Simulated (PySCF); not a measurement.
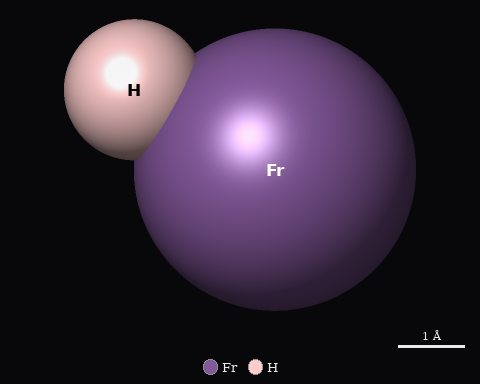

A diatomic species, drawn at its LDA/cc-pVTZ-DK/X2C bond length. The species is neutral and a spin singlet. Program: PySCF 2.14.0; spin-free X2C-1e, Gaussian nucleus.

Give the equilibrium distance, the harmonic wavenumber and the dissociation energy to ground-configuration atoms with CCSD(T)/cc-pVTZ-DK/X2C; CCSD/cc-pVTZ-DK/X2C; HF/cc-pVTZ-DK/X2C; LDA/cc-pVTZ-DK/X2C; PBE/cc-pVTZ-DK/X2C; PBE0/cc-pVTZ-DK/X2C; SCS-MP2/cc-pVTZ-DK/X2C; TPSSh/cc-pVTZ-DK/X2C; r2SCAN/cc-pVTZ-DK/X2C; r2SCANh/cc-pVTZ-DK/X2C.

The species is FrH.

| level | r_e (Å) | ω_e (cm⁻¹) | D_e (eV) |
| --- | --- | --- | --- |
| CCSD(T)/cc-pVTZ-DK/X2C | 2.524 | 871 | 1.64 |
| CCSD/cc-pVTZ-DK/X2C | 2.530 | 871 | 1.63 |
| HF/cc-pVTZ-DK/X2C | 2.638 | 854 | 0.77 |
| LDA/cc-pVTZ-DK/X2C | 2.490 | 897 | 2.46 |
| PBE/cc-pVTZ-DK/X2C | 2.526 | 864 | 3.15 |
| PBE0/cc-pVTZ-DK/X2C | 2.526 | 895 | 2.70 |
| SCS-MP2/cc-pVTZ-DK/X2C | 2.523 | 889 | 1.57 |
| TPSSh/cc-pVTZ-DK/X2C | 2.523 | 895 | 3.25 |
| r2SCAN/cc-pVTZ-DK/X2C | 2.537 | 864 | 1.82 |
| r2SCANh/cc-pVTZ-DK/X2C | 2.537 | 875 | 1.76 |
